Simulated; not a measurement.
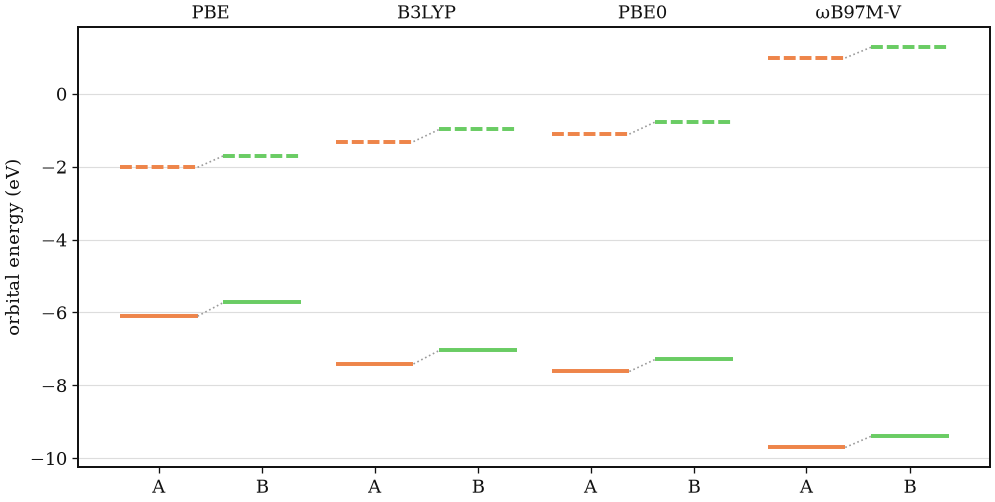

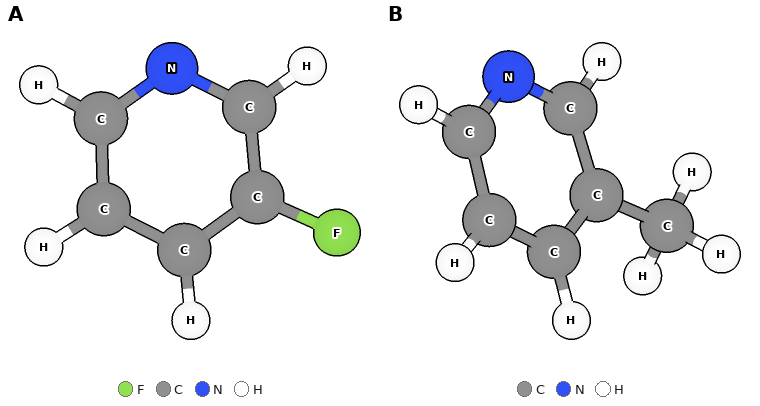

One change: A, C₅H₄FN (SMILES Fc1cccnc1), becomes B, C₆H₇N (SMILES Cc1cccnc1). F on C is replaced by CH₃. HOMO (solid) and LUMO (dashed) computed in def2-TZVPP at PBE0-D4/def2-TZVP geometries, both minima by their frequencies, gas phase. Empty levels above zero depend strongly on the basis.

### What does the change do to HOMO and LUMO?

PBE: the HOMO rises by 0.38 eV, the LUMO rises by 0.32 eV, and the separation goes from 4.09 to 4.03 eV. B3LYP: the HOMO rises by 0.37 eV, the LUMO rises by 0.33 eV, and the separation goes from 6.10 to 6.07 eV. PBE0: the HOMO rises by 0.33 eV, the LUMO rises by 0.33 eV, and the separation goes from 6.52 to 6.52 eV. ωB97M-V: the HOMO rises by 0.31 eV, the LUMO rises by 0.30 eV, and the separation goes from 10.69 to 10.68 eV.

### Do the functionals agree on the effect?

They agree on the direction for both levels; the HOMO shift lies between 0.31 and 0.38 eV and the LUMO shift between 0.30 and 0.33 eV, while the separations themselves differ by up to 6.7 eV between functionals.
